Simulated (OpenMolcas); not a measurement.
**Run report: AlO, single-point calculation (part 1 of 2)**

System: AlO (oxoaluminum), multiplicity 2, SMILES [O]=[Al].
Method: HF/6-31++G**, UHF, in an applied electric field (OpenMolcas 26.06).

The run did not end well. The geometry comes from this level: GFN2-xTB.

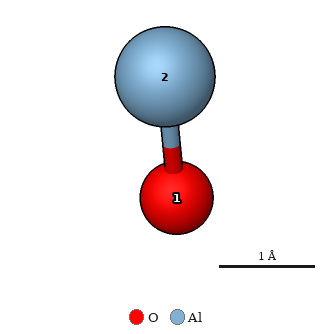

*The structure (ball-and-stick view, seen at an oblique angle; atoms are numbered from 1 in the order of the input). Sticks mark near contacts.*

Bond lengths as drawn: Al–O 1.57 Å.

### The input
```
&GATEWAY
 BasLib = $CurrDir
 Coord
 2
 bohr
 O      0.00000000     0.00000000     0.00000000
 Al     0.00000000     0.00000000     2.96696450
 Basis = 6-31ppGss
 Group = NoSym
 RICD

&SEWARD

&FFPT
 Dipole
 Y 0.02

&SCF
 UHF
 Spin = 2
 Iterations = 30
 PrOrbitals = 1 2
```

Launched with:
```bash
export MOLCAS_MEM=1860
pymolcas job.inp > job.log
```

### Log
```
--- Start Module: gateway ---

                                              &GATEWAY

                       available to each process: 1.9 GB of memory, 1 thread

 Basis Set     1 Label: O.6-31PPGSS
 Basis set is read from library:.
 basistype.tbl is not found

 Basis Set     2 Label: AL.6-31PPGSS
 Basis set is read from library:.
 basistype.tbl is not found

++    Symmetry information:
      ---------------------

                    Character Table for C1

                             E
                    a        1  x, y, xy, Rz, z, xz, Ry, yz, Rx, I
--

++    Basis set information:
      ----------------------

      Basis set label: O.6-31PPGSS.........

      Electronic valence basis set:
      ------------------
      Associated Effective Charge   8.000000 au
      Associated Actual Charge      8.000000 au
      Nuclear Model: Point charge

      Shell  nPrim  nBasis  Cartesian Spherical Contaminant
         s      11       4        X
         p       5       3        X
         d       1       1                 X

      Basis set label: AL.6-31PPGSS.........

      Electronic valence basis set:
      ------------------
      Associated Effective Charge  13.000000 au
      Associated Actual Charge     13.000000 au
      Nuclear Model: Point charge

      Shell  nPrim  nBasis  Cartesian Spherical Contaminant
         s      17       5        X
         p      11       4        X
         d       1       1                 X
--

++    Molecular structure info:
      -------------------------

                    ************************************************
                    **** Cartesian Coordinates / bohr, angstrom ****
                    ************************************************

     Center  Label                x              y              z                     x              y              z
        1      O1               0.000000       0.000000       0.000000              0.000000       0.000000       0.000000
        2      AL2              0.000000       0.000000       2.966965              0.000000       0.000000       1.570050
--

            Nuclear Potential Energy             35.05266072 au

--- Stop Module: gateway /rc=_RC_ALL_IS_WELL_ ---

--- Start Module: seward ---

                                              &SEWARD

                       available to each process: 1.9 GB of memory, 1 thread

               SEWARD will generate:
                  Multipole Moment integrals up to order  2
                  Kinetic Energy integrals
                  Nuclear Attraction integrals (point charge)
                  One-Electron Hamiltonian integrals
                  Velocity integrals
                  Orbital angular momentum around (  0.0000   0.0000   1.8627 )
                  Velocity quadrupole around (  0.0000   0.0000   1.8627 )
                  RI decomposed two-electron repulsion integrals stored Cholesky style
                   - acCD auxiliary basis
                   - CD Threshold:   1.00E-04

                   Integrals are discarded if absolute value <: 1.00E-14
                   Integral cutoff threshold is set to       <: 1.00E-16

            Nuclear Potential Energy             35.05266072 au

      Basis set specifications :
      Symmetry species         a
      Basis functions           40

--- Stop Module: seward /rc=_RC_ALL_IS_WELL_ ---

--- Start Module: ffpt ---

                                               &FFPT

                       available to each process: 1.9 GB of memory, 1 thread

      Header of the ONEINT file:
      --------------------------

      Cartesian coordinates in angstrom:
      -----------------------------------------------------
      No.  Label        X            Y            Z
      -----------------------------------------------------
       1   O1         0.00000000   0.00000000   0.00000000
       2   AL2        0.00000000   0.00000000   1.57005000
      -----------------------------------------------------
      Nuclear repulsion energy =   35.05266072

      The following tasks will be executed:
      -------------------------------------

      FFPT    DIPO    COMP    COMP0   Y= 0.020000

--- Stop Module: ffpt /rc=_RC_ALL_IS_WELL_ ---

--- Start Module: scf ---

                                                &SCF

                       available to each process: 1.9 GB of memory, 1 thread

++    Input section:
      --------------

      Header of the integral files:

      Cartesian coordinates in angstrom:
      -----------------------------------------------------
      No.  Label        X            Y            Z
      -----------------------------------------------------
       1   O1         0.00000000   0.00000000   0.00000000
       2   AL2        0.00000000   0.00000000   1.57005000
      -----------------------------------------------------
      Nuclear repulsion energy =   35.05266072
--

++    Orbital specifications:
      -----------------------

      Symmetry species               1
                                     a
      Frozen orbitals                0
      Occupied orbitals alpha       11
      Occupied orbitals beta        10
      Secondary orbitals alpha      29
      Secondary orbitals beta       30
      Deleted orbitals               0
      Total number of orbitals      40
      Number of basis functions     40
--

      Molecular charge                           0.000

++    Optimization specifications:
      ----------------------------

      SCF Algorithm: LK-RI/DF USCF
      LK screening threshold:                     4.50E-02
      Local-Exchange (LK) algorithm.
       - the density matrix is decomposed
      The actual AO density is used
      Number of density matrices in core                 5
      Maximum number of NDDO SCF iterations             30
      Maximum number of HF SCF iterations               30
      Threshold for SCF energy change             1.00E-09
      Threshold for density matrix                1.00E-04
      Threshold for Fock matrix                   1.50E-04
      Threshold for linear dependence             1.00E-09
      Threshold at which DIIS is turned on        1.50E-01
      Maximum depth in the DIIS procedure                5
      Maximum depth in the BFGS Hessian update          30
      Threshold at which QNR/C2DIIS is turned on  7.50E-02
      Threshold for Norm(delta) (QNR/C2DIIS)      1.00E-03
      All orbitals punched on: UHFORB
--

      Input vectors read from INPORB
      Orbital file label: *Guess orbitals

++ Convergence information
                               UHF SCF        iterations: Energy and convergence statistics

Iter     Tot. SCF        One-elec.       Two-elec.     Energy      Max Dij or  Max Fij      DNorm      TNorm      AccCon     Time
         Energy          Energy          Energy        Change      Delta Norm                                                in Sec.
   1  -316.372333976  -513.325007413   161.900012712   0.00E+00    6.38E-01*   2.69E-01*    6.19E+00   7.70E+01   None         0.
   2  -316.095208688  -504.894340309   153.746470897   2.77E-01*   1.06E-01*   9.17E-02*    6.67E+00   7.46E+01   EDIIS        0.
   3  -316.715091652  -510.719131055   158.951378679  -6.20E-01*   4.40E-02*   1.43E-02*    6.35E+00   7.62E+01   c2DIIS       0.
   4  -316.720155772  -510.829457914   159.056641418  -5.06E-03*   7.03E-02*   6.56E-03*    6.38E+00   7.63E+01   QNRc2DIIS    0.
   5  -316.721045717  -510.983526330   159.209819888  -8.90E-04*   8.85E-02*   5.37E-03*    6.39E+00   7.63E+01   QNRc2DIIS    0.
   6  -316.721777537  -510.895761232   159.121322970  -7.32E-04*   6.76E-02*   3.83E-03*    6.41E+00   7.63E+01   QNRc2DIIS    0.
   7  -316.722184370  -510.854531049   159.079685955  -4.07E-04*   2.32E-01*   3.67E-03*    6.42E+00   7.63E+01   QNRc2DIIS    0.
   8  -316.722314113  -510.660409496   158.885434658  -1.30E-04*   1.08E-01*   8.43E-03*    6.46E+00   7.62E+01   QNRc2DIIS    0.
   9  -316.723901932  -510.687934484   158.911371828  -1.59E-03*   6.26E-02*   5.59E-03*    6.46E+00   7.62E+01   QNRc2DIIS    0.
  10  -316.724787842  -510.795813852   159.018365286  -8.86E-04*   1.72E-01*   7.31E-03*    6.45E+00   7.62E+01   QNRc2DIIS    0.
  11  -316.726252845  -510.727321581   158.948408012  -1.47E-03*   2.05E-01*   7.21E-03*    6.45E+00   7.62E+01   QNRc2DIIS    0.
  12  -316.727729515  -510.629123007   158.848732767  -1.48E-03*   7.85E-02*   8.47E-03*    6.47E+00   7.62E+01   QNRc2DIIS    0.
  13  -316.729085389  -510.561958760   158.780212647  -1.36E-03*   3.40E-01*   7.76E-03*    6.46E+00   7.62E+01   QNRc2DIIS    0.
  14  -316.731808298  -510.445184328   158.660715306  -2.72E-03*   1.15E-01*   8.18E-03*    6.50E+00   7.61E+01   QNRc2DIIS    0.
  15  -316.733011257  -510.318847024   158.533175043  -1.20E-03*   2.54E-01*   6.94E-03*    6.53E+00   7.61E+01   QNRc2DIIS    0.
  16  -316.735883149  -510.265290851   158.476746978  -2.87E-03*   6.62E-01*   6.18E-03*    6.55E+00   7.61E+01   QNRc2DIIS    0.
  17  -316.728052557  -510.550106787   158.769393505   7.83E-03*   3.40E-01*   7.86E-03*    6.50E+00   7.62E+01   QNRc2DIIS    0.
  18  -316.732751336  -510.447072576   158.661660515  -4.70E-03*   2.74E-01*   8.71E-03*    6.50E+00   7.61E+01   QNRc2DIIS    0.
  19  -316.735213575  -510.342212695   158.554338395  -2.46E-03*   2.08E+00*   6.73E-03*    6.51E+00   7.61E+01   QNRc2DIIS    0.
  20  -316.617676597  -510.981286715   159.310949394   1.18E-01*   2.81E-01*   7.97E-02*    6.54E+00   7.63E+01   QNRc2DIIS    0.
  21  -316.579771398  -511.237074992   159.604642869   3.79E-02*   8.13E-01*   9.07E-02*    6.54E+00   7.64E+01   QNRc2DIIS    0.
  22  -316.686047880  -510.512911776   158.774203172  -1.06E-01*   3.69E-01*   5.08E-02*    6.54E+00   7.62E+01   QNRc2DIIS    0.
  23  -316.721716428  -510.194284977   158.419907825  -3.57E-02*   1.65E+00*   2.81E-02*    6.51E+00   7.61E+01   QNRc2DIIS    0.
  24  -316.729093331  -510.501045635   158.719291580  -7.38E-03*   8.20E-01*   8.10E-03*    6.47E+00   7.62E+01   QNRc2DIIS    0.
  25  -316.738348621  -510.235970640   158.444961295  -9.26E-03*   2.04E-01*   3.44E-03*    6.49E+00   7.61E+01   QNRc2DIIS    0.
  26  -316.736991969  -510.285314336   158.495661643   1.36E-03*   2.90E-02*   6.38E-03*    6.49E+00   7.61E+01   QNRc2DIIS    0.
  27  -316.736823191  -510.220165846   158.430681930   1.69E-04*   2.19E-02*   6.32E-03*    6.49E+00   7.61E+01   QNRc2DIIS    0.
  28  -316.737124908  -510.249671415   158.459885783  -3.02E-04*   4.53E-02*   5.12E-03*    6.49E+00   7.61E+01   QNRc2DIIS    0.
  29  -316.737355992  -510.283390764   158.493374047  -2.31E-04*   3.38E-01*   6.02E-03*    6.49E+00   7.61E+01   QNRc2DIIS    0.
  30  -316.739041789  -510.155857946   158.364155433  -1.69E-03*   5.72E-02*   4.43E-03*    6.51E+00   7.61E+01   QNRc2DIIS    0.

       No convergence after  29 Iterations

--

 *****************************************************************************************************************************
 *                                             SCF/KS-DFT Program, Final results                                             *
 *                                                       Final Results                                                       *
 *****************************************************************************************************************************

::    Total SCF energy                               -316.7390417889
      One-electron energy                            -510.1558579464
      Two-electron energy                             158.3641554330
      Nuclear repulsion energy                         35.0526607245
      Kinetic energy (interpolated)                   316.9721994403
      Virial theorem                                    0.9992644224
      Total spin, S(S+1)                                0.8991194467
      Total spin, S                                     0.5719698907
      Max non-diagonal density matrix element           0.0364446010
      Max non-diagonal Fock matrix element              0.0077997632

      All orbitals with orbital energies smaller than  E(LUMO)+0.5 are printed

++    Molecular orbitals:
      -------------------

      Title: UHF orbitals (alpha)

      Molecular orbitals for symmetry species 1: a

      Basis set list:
        1 O1     1s                 11 O1     2pz                21 AL2    1s                 31 AL2    2py
        2 O1     1s                 12 O1     2pz                22 AL2    1s                 32 AL2    2pz
        3 O1     1s                 13 O1     2pz                23 AL2    1s                 33 AL2    2pz
        4 O1     1s                 14 O1     3d2-               24 AL2    2px                34 AL2    2pz
        5 O1     2px                15 O1     3d1-               25 AL2    2px                35 AL2    2pz
        6 O1     2px                16 O1     3d0                26 AL2    2px                36 AL2    3d2-
        7 O1     2px                17 O1     3d1+               27 AL2    2px                37 AL2    3d1-
        8 O1     2py                18 O1     3d2+               28 AL2    2py                38 AL2    3d0
        9 O1     2py                19 AL2    1s                 29 AL2    2py                39 AL2    3d1+
       10 O1     2py                20 AL2    1s                 30 AL2    2py                40 AL2    3d2+

  Index Energy  Occupation Coefficients ...

    1  -58.4857    1.0000         19 AL2    1s     ( 0.997),

    2  -20.6119    1.0000          1 O1     1s     ( 0.996),

    3   -4.9137    1.0000         20 AL2    1s     ( 1.030),

    4   -3.2295    1.0000         32 AL2    2pz    ( 0.955),

    5   -3.2211    1.0000         24 AL2    2px    ( 0.995),

    6   -3.2197    1.0000         28 AL2    2py    ( 0.956),

    7   -1.3528    1.0000          2 O1     1s     ( 0.511),     3 O1     1s     ( 0.561),

    8   -0.6748    1.0000          8 O1     2py    ( 0.333),    11 O1     2pz    ( 0.552),    12 O1     2pz    ( 0.319),

    9   -0.5836    1.0000          8 O1     2py    ( 0.552),     9 O1     2py    ( 0.377),    11 O1     2pz    (-0.292),

   10   -0.5564    1.0000          5 O1     2px    ( 0.628),     6 O1     2px    ( 0.433),
```

The OpenMolcas run behind this (2 atoms in its input) lasted 2.8 s of wall time on one thread of Arm Neoverse V1. The host was shared with other jobs, which can slow a run.
